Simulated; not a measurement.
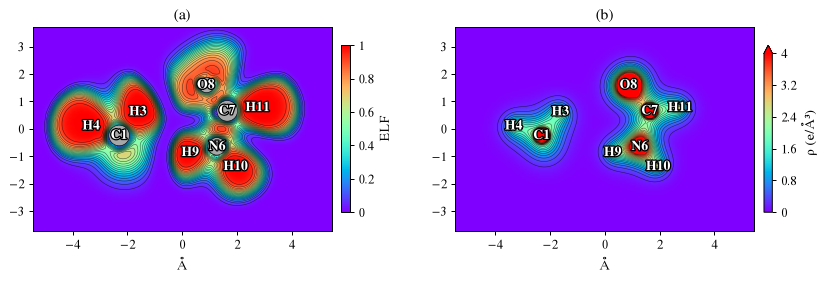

CH4···CH3NO (SMILES C.NC=O). (a) ELF; (b) electron density on the plane of atoms H9, N6 and H10. Grey discs cover the atomic cores in the ELF map.

Geometry: PBE0-D4/def2-TZVP.

All numbers below come from an electronic-structure code, RKS PBE0-D4/def2-TZVPPD.

Input

```
crystal:
  periodic: [false, false, false]
  atoms:
    - {symbol: C, position_ang: [0.052247, 0.094825, -2.050781]}
    - {symbol: H, position_ang: [-1.017608, -0.099566, -1.959051]}
    - {symbol: H, position_ang: [0.368829, 0.797581, -1.279544]}
    - {symbol: H, position_ang: [0.249054, 0.519348, -3.034764]}
    - {symbol: H, position_ang: [0.608308, -0.839025, -1.953207]}
    - {symbol: N, position_ang: [-0.296583, -0.660119, 1.435377]}
    - {symbol: C, position_ang: [0.200365, 0.474320, 1.971601]}
    - {symbol: O, position_ang: [0.626643, 1.410794, 1.340096]}
    - {symbol: H, position_ang: [-0.330791, -0.759698, 0.434063]}
    - {symbol: H, position_ang: [-0.640274, -1.401233, 2.017678]}
    - {symbol: H, position_ang: [0.179807, 0.462674, 3.078432]}
basis:
  gaussian: {orbitals: "def2-TZVPPD.json"}
hamiltonian: {xc: pbe0, dispersion: d4}
output: {orbitals: {seedname: orbitals}}
```

Run with:

```sh
dft run in.yaml --threads 4 --pin off --events-out ev --progress --plain --max-ram 9574MiB
```

Question: Interpret the plot.

Answer: The section cuts through C, H, N and O sites.
C1···H9 (2.66 Å): the density falls to about 0.04 e/Å³ on the way; the ELF dips to about 0 between them (a weak contact between the two molecules).
C–O (1.21 Å): the density is about 3.4 e/Å³ at the midpoint; the ELF peaks at about 0.85 between the atoms: a multiple bond.
C–N (1.35 Å): ρ is about 2.4 e/Å³ halfway; the ELF peaks at about 0.90 between the atoms; a covalent bond.
N–H (1.00 Å): the density is about 3 e/Å³ at the midpoint; the ELF climbs to about 1 towards the hydrogen, as it does in any bond to H: an ordinary covalent bond to hydrogen.
C–H (1.09 Å): the density is about 2 e/Å³ at the midpoint; the ELF climbs to about 1 towards the hydrogen (a covalent bond by its length).
The ELF also peaks beside O8, away from the bonds: lone-pair regions.

Run time: the PBE0-D4/def2-TZVPPD run behind this (11 atoms in its input) needed 0.95 s of wall time on 4 threads of AMD EPYC 9R45. The host was shared with other jobs. The program was a development build.
